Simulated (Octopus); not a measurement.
**CH2NSi (SMILES N#C[SiH2]), step by step**

Wanted: energy and forces (UPBEsol), then energy and gradient (UPBEsol), then energy and forces (UPBEsol), then energy and forces (UPBEsol) of CH2NSi. The setting varied is the box margin. 

The calculation is run with Octopus 16.4.

3 further runs of the same task are left out: 3 set aside as unsound or not needed.

### Step 1. The system as given

CH2NSi has 5 atoms, charge 0, and is taken as a doublet. As SMILES, `N#C[SiH2]`. Geometry: relaxed at PBE0-D4/def2-TZVP.

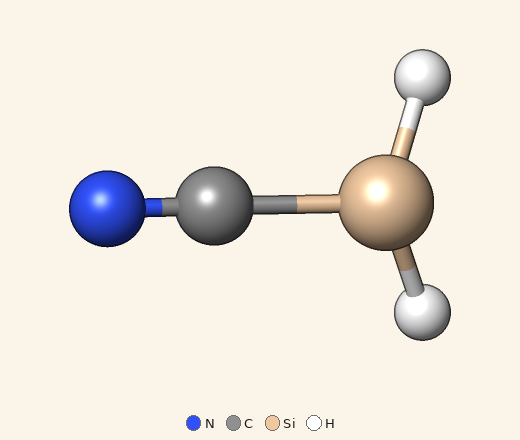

Viewed from a chosen angle; nitrogen blue, carbon grey, silicon light orange, hydrogen white.

### Step 2. Energy and gradient at UPBEsol (scalar, in the pseudopotentials, pseudodojo_pbesol potentials, box margin 3.5 angstrom, extra states 0, grid spacing 0.17 angstrom, mix field default) (run 4)

Input file geometry.xyz:

```xyz
5

N      1.031820    -1.204480     1.580540
C      0.555920    -0.610480     0.712140
Si    -0.101980     0.282520    -0.743660
H     -1.465380    -0.208280    -1.045460
H     -0.020380     1.740720    -0.503560
```

Launch:

```bash
$ OMP_NUM_THREADS=1 octopus > gs.log
```

What it wrote:

```text
Version                : 16.4
************************** Calculation Mode **************************
Input: [CalculationMode = gs]
Input: [SpinComponents = polarized]
******************************* Space ********************************
Octopus will run in 3 dimension(s).
Octopus will treat the system as periodic in 0 dimension(s).
Input: [AllElectronType = no]
Input: [PseudopotentialSet = pseudodojo_pbesol]
Reading Coordinates from geometry.xyz
****************************** Species *******************************
  Species 'N'
    type             : pseudopotential
    file format      : UPF2
    valence charge   : 5.0
    atomic number    :   7
    form on file     : kleinman-bylander
    lmax             : 1
    llocal           : -1
    projectors per l : 2
    total projectors : 4
    application form : kleinman-bylander
    orbitals         :  4
    bound orbitals   :  4
  Species 'C'
    type             : pseudopotential
    file format      : UPF2
    valence charge   : 4.0
    atomic number    :   6
    form on file     : kleinman-bylander
    lmax             : 1
    llocal           : -1
    projectors per l : 2
    total projectors : 4
    application form : kleinman-bylander
    orbitals         :  4
    bound orbitals   :  4
  Species 'Si'
    type             : pseudopotential
    file format      : UPF2
    valence charge   : 4.0
    atomic number    :  14
    form on file     : kleinman-bylander
    lmax             : 2
    llocal           : -1
    projectors per l : 2
    total projectors : 6
    application form : kleinman-bylander
    orbitals         :  4
    bound orbitals   :  4
  Species 'H'
    type             : pseudopotential
    file format      : UPF2
    valence charge   : 1.0
    atomic number    :   1
    form on file     : kleinman-bylander
    lmax             : 1
    llocal           : -1
    projectors per l : 2
    total projectors : 4
    application form : kleinman-bylander
    orbitals         :  1
    bound orbitals   :  1
***************************** Symmetries *****************************
Symmetry elements :
Symmetry group    : C1
Input: [CurvMethod = curv_affine]
Input: [DerivativesStencil = stencil_star]
Input: [SmearingFunction = semiconducting]
Input: [SymmetrizeDensity = no]
******************************* States *******************************
Total electronic charge  =       15.000
Number of states         =        8
States block-size        =        4
************************** Parallelization ***************************
Info: Octopus will run in *serial*
******************************** Grid ********************************
Simulation Box:
  Type = minimum
  Radius  [A] =   3.500
Main mesh:
  Spacing [A] = ( 0.170, 0.170, 0.170)    volume/point [A^3] =      0.00491
  # inner mesh =      79998
  # total mesh =     116495
  Grid Cutoff [eV] =  1301.142306    Grid Cutoff [Ry] =    95.632204
Input: [StatesPack = yes]
Input: [StatesOrthogonalization = cholesky_serial]
Info: the XCFunctional has been selected to match the pseudopotentials
      used in the calculation.
**************************** Theory Level ****************************
Input: [TheoryLevel = kohn_sham]
Exchange-correlation:
  Exchange
    Perdew, Burke & Ernzerhof SOL (GGA)
  Correlation
    Perdew, Burke & Ernzerhof SOL (GGA)
****************************** Hartree *******************************
Input: [DressedOrbitals = no]
The chosen Poisson solver is 'interpolating scaling functions'
Input: [FilterPotentials = filter_TS]
Info: Pseudopotential for N
  Radii for localized parts:
    local part     =  1.2 A
    non-local part =  1.1 A
    orbitals       =  4.2 A
Info: Pseudopotential for C
  Radii for localized parts:
    local part     =  1.1 A
    non-local part =  1.0 A
    orbitals       =  4.8 A
Info: Pseudopotential for Si
  Radii for localized parts:
    local part     =  1.2 A
    non-local part =  1.4 A
    orbitals       =  5.8 A
Info: Pseudopotential for H
  Radii for localized parts:
    local part     =  1.0 A
    non-local part =  0.8 A
    orbitals       =  4.6 A
Input: [RelativisticCorrection = non_relativistic]
Input: [DFTULevel = dft_u_none]
Input: [MagneticConstrain = 0]
****************** Approximate memory requirements *******************
Mesh
  global  :       0.9 MiB
  local   :       3.6 MiB
  total   :       4.4 MiB
States
  real    :      14.2 MiB (par_kpoints + par_states + par_domains)
  complex :      28.4 MiB (par_kpoints + par_states + par_domains)
Info: Generating external potential
      done.
Input: [InteractionTiming = timing_exact]
Info: Octopus initialization completed.
Info: Starting calculation mode.
Info: Allocating ground state wave-functions
      Block       1 contains       4 states:       1 -       4
      Block       2 contains       4 states:       5 -       8
Info: Ground-state allocation done.
**************************** Eigensolver *****************************
Input: [Eigensolver = cg]
Input: [Preconditioner = pre_filter]
Input: [PreconditionerFilterFactor = 0.5000]
Input: [SubspaceDiagonalization = standard]
Input: [MixField = potential] (what to mix during SCF cycles)
Input: [MixingScheme = broyden]
Info: Mixing uses    4 steps and restarts after   20 steps.
Input: [LCAOStart = lcao_states]
Input: [LCAOScaleFactor = 1.000]
Input: [LCAOMaximumOrbitalRadius = 10.58 A]
Info: Double-precision storage for    14 extra orbitals will be allocated.
Input: [GuessMagnetDensity = ferromagnetic]
Info: Unnormalized total charge =     15.036312
Info: Renormalized total charge =     15.000000
Total Magnetic Moment:
 mz =   9.010934
Local Magnetic Moments (sphere radius [A] =   0.577):
 Ion                    mz
   1         N       1.208302
   2         C       0.615801
   3        Si       0.088823
   4         H       0.392551
   5         H       0.393229
Info: Setting up Hamiltonian.
Info: Performing initial LCAO calculation with     14 orbitals.
Info: Getting Hamiltonian matrix elements.
Eigenvalues [eV]
 #st  Spin   Eigenvalue      Occupation
   1   up   -29.126850       1.000000
   1   dn   -24.590009       1.000000
   2   up   -17.975173       1.000000
   2   dn   -15.074757       1.000000
   3   up   -14.931013       1.000000
   3   dn   -10.753243       1.000000
   4   up   -13.808419       1.000000
   4   dn   -10.052706       1.000000
   5   up   -13.796747       1.000000
   5   dn   -10.029300       1.000000
   6   up   -13.214662       1.000000
   6   dn    -9.407519       1.000000
   7   up   -11.476018       1.000000
   7   dn    -7.236716       1.000000
   8   up    -6.940607       1.000000
   8   dn    -4.289578       0.000000
Info: Ground-state restart information will be written to 'restart/gs'.
Info: SCF using real wavefunctions.
Info: Starting SCF iteration.
*********************** SCF CYCLE ITER #    1 ************************
 etot  = -6.80770201E+02 abs_ev   =  1.12E+01 rel_ev   =  5.08E-02
 ediff =        2.50E+01 abs_dens =  8.25E+00 rel_dens =  5.50E-01
Converged eigenvectors: 0
#  State  Spin  Eigenvalue [eV]  Occupation    Error
      1    up      -30.541266    1.000000   ( 8.9E-02)
      1    dn      -25.720184    1.000000   ( 8.9E-02)
      2    up      -18.486623    1.000000   ( 7.2E-02)
      3    up      -15.526558    1.000000   ( 6.9E-02)
      2    dn      -15.484013    1.000000   ( 6.4E-02)
      4    up      -14.730475    1.000000   ( 8.5E-02)
      5    up      -14.718183    1.000000   ( 8.3E-02)
      6    up      -14.059465    1.000000   ( 7.3E-02)
      7    up      -12.445061    1.000000   ( 7.2E-02)
      3    dn      -11.179818    1.000000   ( 5.3E-02)
      4    dn      -10.658630    1.000000   ( 6.8E-02)
      5    dn      -10.625553    1.000000   ( 6.5E-02)
      6    dn      -10.076405    1.000000   ( 8.2E-02)
      7    dn       -7.962256    1.000000   ( 6.4E-02)
      8    up       -7.364554    1.000000   ( 8.1E-02)
      8    dn       -4.712108    0.000000   ( 8.4E-02)
                                                              ^
Total Magnetic Moment:
 mz =   1.000000
Local Magnetic Moments (sphere radius [A] =   0.577):
 Ion                    mz
   1         N       0.253956
   2         C       0.021978
   3        Si       0.003675
   4         H       0.088058
   5         H       0.088996
*********************** SCF CYCLE ITER #    2 ************************
 etot  = -6.19469044E+02 abs_ev   =  2.88E+01 rel_ev   =  1.51E-01
 ediff =        2.25E+00 abs_dens =  1.61E+00 rel_dens =  1.07E-01
Converged eigenvectors: 0
#  State  Spin  Eigenvalue [eV]  Occupation    Error
      1    dn      -25.033930    1.000000   ( 1.6E-02)
      1    up      -23.243884    1.000000   ( 2.5E-02)
      2    dn      -16.796572    1.000000   ( 2.7E-02)
      2    up      -15.758041    1.000000   ( 3.3E-02)
      3    dn      -13.028426    1.000000   ( 4.7E-02)
      3    up      -11.669878    1.000000   ( 1.4E-01)
      4    dn      -11.662804    1.000000   ( 1.1E-01)
      5    dn      -10.330619    1.000000   ( 2.0E-02)
      6    dn      -10.307476    1.000000   ( 5.2E-02)
      7    dn      -10.157711    1.000000   ( 2.6E-02)
      4    up      -10.108378    1.000000   ( 1.0E-01)
      5    up       -9.305942    1.000000   ( 2.1E-02)
      6    up       -8.615816    1.000000   ( 6.2E-02)
      7    up       -8.594084    1.000000   ( 4.4E-02)
      8    up       -6.192091    1.000000   ( 5.3E-02)
      8    dn       -5.857170    0.000000   ( 2.3E-02)
                                                                    ^
Total Magnetic Moment:
 mz =   1.000000
Local Magnetic Moments (sphere radius [A] =   0.577):
 Ion                    mz
   1         N       0.055838
   2         C      -0.017003
   3        Si       0.034163
   4         H       0.005100
   5         H       0.005822
[eigenvalue tables of the cycles between left out]
*********************** SCF CYCLE ITER #    3 ************************
 etot  = -6.03067053E+02 abs_ev   =  7.14E+00 rel_ev   =  3.89E-02
 ediff =        6.03E-01 abs_dens =  3.98E-01 rel_dens =  2.66E-02
*********************** SCF CYCLE ITER #    4 ************************
 etot  = -5.91649874E+02 abs_ev   =  6.09E+00 rel_ev   =  3.43E-02
 ediff =        4.20E-01 abs_dens =  3.36E-01 rel_dens =  2.24E-02
*********************** SCF CYCLE ITER #    5 ************************
 etot  = -5.86285959E+02 abs_ev   =  3.05E+00 rel_ev   =  1.75E-02
 ediff =        1.97E-01 abs_dens =  1.99E-01 rel_dens =  1.32E-02
*********************** SCF CYCLE ITER #    6 ************************
 etot  = -5.86221139E+02 abs_ev   =  2.70E-01 rel_ev   =  1.55E-03
 ediff =        2.38E-03 abs_dens =  5.20E-02 rel_dens =  3.47E-03
*********************** SCF CYCLE ITER #    7 ************************
 etot  = -5.87565311E+02 abs_ev   =  7.71E-01 rel_ev   =  4.41E-03
 ediff =        4.94E-02 abs_dens =  3.53E-02 rel_dens =  2.35E-03
*********************** SCF CYCLE ITER #    8 ************************
 etot  = -5.88046097E+02 abs_ev   =  3.49E-01 rel_ev   =  1.99E-03
 ediff =        1.77E-02 abs_dens =  1.92E-02 rel_dens =  1.28E-03
*********************** SCF CYCLE ITER #    9 ************************
 etot  = -5.88004000E+02 abs_ev   =  2.18E-02 rel_ev   =  1.24E-04
 ediff =        1.55E-03 abs_dens =  7.49E-03 rel_dens =  4.99E-04
*********************** SCF CYCLE ITER #   10 ************************
 etot  = -5.88027653E+02 abs_ev   =  9.08E-03 rel_ev   =  5.18E-05
 ediff =        8.69E-04 abs_dens =  2.21E-03 rel_dens =  1.47E-04
*********************** SCF CYCLE ITER #   11 ************************
 etot  = -5.88061023E+02 abs_ev   =  1.40E-02 rel_ev   =  8.00E-05
 ediff =        1.23E-03 abs_dens =  1.29E-03 rel_dens =  8.62E-05
*********************** SCF CYCLE ITER #   12 ************************
 etot  = -5.88089176E+02 abs_ev   =  1.38E-02 rel_ev   =  7.88E-05
 ediff =        1.03E-03 abs_dens =  9.49E-04 rel_dens =  6.33E-05
*********************** SCF CYCLE ITER #   13 ************************
 etot  = -5.88083356E+02 abs_ev   =  2.44E-03 rel_ev   =  1.39E-05
 ediff =        2.14E-04 abs_dens =  2.39E-04 rel_dens =  1.59E-05
*********************** SCF CYCLE ITER #   14 ************************
 etot  = -5.88078673E+02 abs_ev   =  1.27E-03 rel_ev   =  7.23E-06
 ediff =        1.72E-04 abs_dens =  2.25E-04 rel_dens =  1.50E-05
*********************** SCF CYCLE ITER #   15 ************************
 etot  = -5.88080494E+02 abs_ev   =  8.96E-04 rel_ev   =  5.11E-06
 ediff =        6.69E-05 abs_dens =  5.92E-05 rel_dens =  3.95E-06
*********************** SCF CYCLE ITER #   16 ************************
 etot  = -5.88081471E+02 abs_ev   =  1.79E-04 rel_ev   =  1.02E-06
 ediff =        3.59E-05 abs_dens =  3.64E-05 rel_dens =  2.43E-06
*********************** SCF CYCLE ITER #   17 ************************
 etot  = -5.88080981E+02 abs_ev   =  2.02E-04 rel_ev   =  1.15E-06
 ediff =        1.80E-05 abs_dens =  1.96E-05 rel_dens =  1.30E-06
*********************** SCF CYCLE ITER #   18 ************************
 etot  = -5.88080912E+02 abs_ev   =  9.71E-05 rel_ev   =  5.53E-07
 ediff =        2.56E-06 abs_dens =  9.23E-06 rel_dens =  6.15E-07
Converged eigenvectors: 0
#  State  Spin  Eigenvalue [eV]  Occupation    Error
      1    up      -22.746895    1.000000   ( 1.6E-06)
      1    dn      -22.645275    1.000000   ( 1.4E-06)
      2    up      -15.198641    1.000000   ( 2.3E-07)
      2    dn      -14.825505    1.000000   ( 2.5E-07)
      3    up      -11.223803    1.000000   ( 2.2E-07)
      3    dn      -11.011108    1.000000   ( 2.3E-07)
      4    up       -9.850627    1.000000   ( 4.6E-07)
      4    dn       -9.694885    1.000000   ( 5.2E-07)
      5    up       -9.119979    1.000000   ( 2.0E-07)
      5    dn       -8.888367    1.000000   ( 1.6E-07)
      6    up       -8.600516    1.000000   ( 2.7E-07)
      7    up       -8.596031    1.000000   ( 8.0E-07)
      6    dn       -8.527549    1.000000   ( 3.4E-07)
      7    dn       -8.495328    1.000000   ( 4.6E-07)
      8    up       -6.007899    1.000000   ( 2.1E-07)
      8    dn       -4.315185    0.000000   ( 2.1E-07)
                                                               ^
Total Magnetic Moment:
 mz =   1.000000
Local Magnetic Moments (sphere radius [A] =   0.577):
 Ion                    mz
   1         N       0.051179
   2         C      -0.008963
   3        Si       0.033861
   4         H       0.007481
   5         H       0.007929
*********************** SCF CYCLE ITER #   19 ************************
 etot  = -5.88080910E+02 abs_ev   =  1.41E-05 rel_ev   =  8.05E-08
 ediff =        5.96E-08 abs_dens =  2.61E-06 rel_dens =  1.74E-07
Converged eigenvectors: 3
#  State  Spin  Eigenvalue [eV]  Occupation    Error
      1    up      -22.746898    1.000000   ( 2.2E-07)
      1    dn      -22.645273    1.000000   ( 6.5E-08)
      2    up      -15.198642    1.000000   ( 7.4E-08)
      2    dn      -14.825500    1.000000   ( 8.8E-08)
      3    up      -11.223803    1.000000   ( 8.6E-08)
      3    dn      -11.011103    1.000000   ( 8.1E-08)
      4    up       -9.850627    1.000000   ( 1.1E-07)
      4    dn       -9.694879    1.000000   ( 1.2E-07)
      5    up       -9.119981    1.000000   ( 8.6E-08)
      5    dn       -8.888365    1.000000   ( 9.0E-08)
      6    up       -8.600518    1.000000   ( 1.6E-07)
      7    up       -8.596032    1.000000   ( 4.5E-07)
      6    dn       -8.527545    1.000000   ( 2.0E-07)
      7    dn       -8.495324    1.000000   ( 2.5E-07)
      8    up       -6.007901    1.000000   ( 8.2E-08)
      8    dn       -4.315180    0.000000   ( 8.7E-08)
                                                               ^
Total Magnetic Moment:
 mz =   1.000000
Local Magnetic Moments (sphere radius [A] =   0.577):
 Ion                    mz
   1         N       0.051179
   2         C      -0.008963
   3        Si       0.033861
   4         H       0.007481
   5         H       0.007929
Info: SCF converged in   19 iterations
** Warning:
**   Some of the states are not fully converged!
Info: Number of matrix-vector products:       4909
Octopus emitted 1 warning.
```

Wall time 26 s (1 thread of Arm Neoverse V1, shared host); peak memory 0.12 GiB.

(Continued in part 2 of 4.)
